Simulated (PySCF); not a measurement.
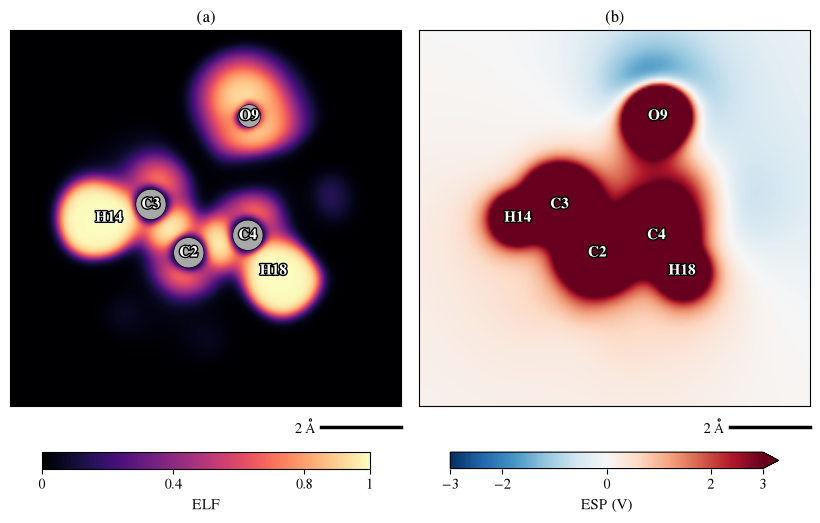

Figure 1: C$_{6}$H$_{10}$F$_{2}$O (SMILES CC(C)CC(F)(F)C=O). (a) ELF; (b) molecular electrostatic potential on the plane of atoms C2, C4 and H18. Grey discs cover the atomic cores in the ELF map.

Geometry: GFN2-xTB.

Theory: KT3/pcSseg-1, SCF density, in a acetonitrile solvent model, non-relativistic (PySCF).

Input

```
{"job": {"xc": "KT3", "basis": "pcSseg-1", "solvent": "acetonitrile", "kind": "nmr", "pop": true}, "charge": 0, "multiplicity": 1}
C     -2.006811    -0.717152    -0.695789
C     -0.695465    -0.621123     0.080501
C     -0.864623     0.286028     1.295728
C      0.407336    -0.111488    -0.854343
C      1.770751    -0.022640    -0.181048
F      2.755297     0.028829    -1.133119
F      2.052899    -1.139244     0.547816
C      1.956894     1.213492     0.714367
O      1.582255     2.304913     0.413524
H     -2.313799     0.266669    -1.043145
H     -2.792151    -1.116661    -0.059657
H     -1.899790    -1.370397    -1.558146
H     -0.417933    -1.622378     0.426604
H     -1.690032    -0.064726     1.910554
H      0.034314     0.288408     1.911030
H     -1.074235     1.308123     0.987417
H      0.165670     0.888292    -1.221776
H      0.505240    -0.783739    -1.709460
H      2.514379     0.994045     1.641874
```

Launched as:

```sh
OMP_NUM_THREADS=1 python ens_run.py task.json out
```

Interpret the plot.

Answer. The section cuts through C, O and H sites.
C–C (1.53 Å): the ELF peaks at about 0.95 between the atoms (a covalent bond).
C–H (1.09 Å): the ELF climbs to about 1 towards the hydrogen, as it does in any bond to H (a covalent bond by its length).
The ELF also peaks beside O9, away from the bonds: lone-pair regions.
Outside the dense part of the molecule the potential is most negative (−1.6 V) near O9.

Run time: the KT3/pcSseg-1 NMR shielding run behind this (19 atoms in its input) took 34 s of wall time on one thread of AMD EPYC 7B13, with a peak memory of 0.92 GiB. The host was shared with other jobs, which can slow a run.
